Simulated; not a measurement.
# Electron bands of In₂Se₃ quintuple layer bilayer in an electric field

In₂Se₃ quintuple layer bilayer, with a = 3.959 Å in the plane. Computed with r²SCAN (a plane-wave cutoff of 500 eV and 12 × 12 × 1 k-points). The field stands at right angles to the layer. Each panel has its zero at its own valence-band top.

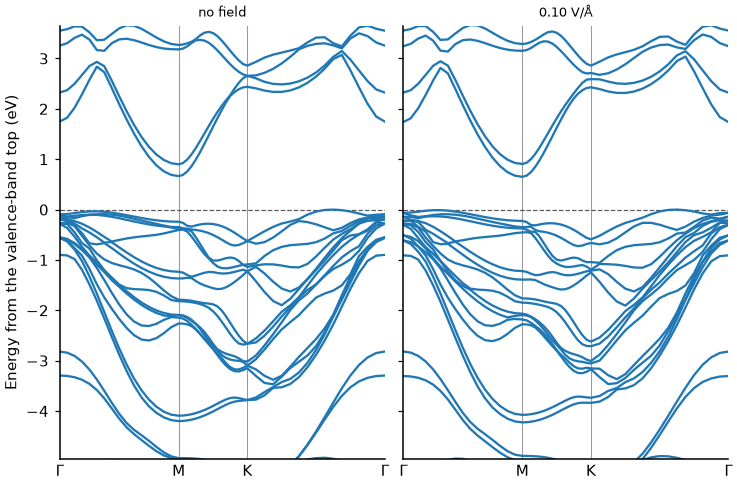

| field | gap on the path (eV) | smallest vertical gap (eV) | valence top | conduction bottom |
| --- | --- | --- | --- | --- |
| no field | 0.67 | 0.91 | between Γ and K (about 37 % of the way from Γ) | M |
| 0.10 V/Å | 0.65 | 0.87 | between Γ and K (about 37 % of the way from Γ) | M |

The gap on this path changes by less than 0.02 eV. Spin–orbit coupling is left out.

What the underlying runs cost (r2SCAN-D4, In2Se3, 10 atoms, k-mesh 12×12×1, cutoff 500 eV), all on 4 threads of Intel Xeon Platinum 8488C (Sapphire Rapids), shared host:

| run | wall time |
| --- | --- |
| SCF, bands and DOS | 77 s |
| SCF and bands (altered settings) | 3 min |
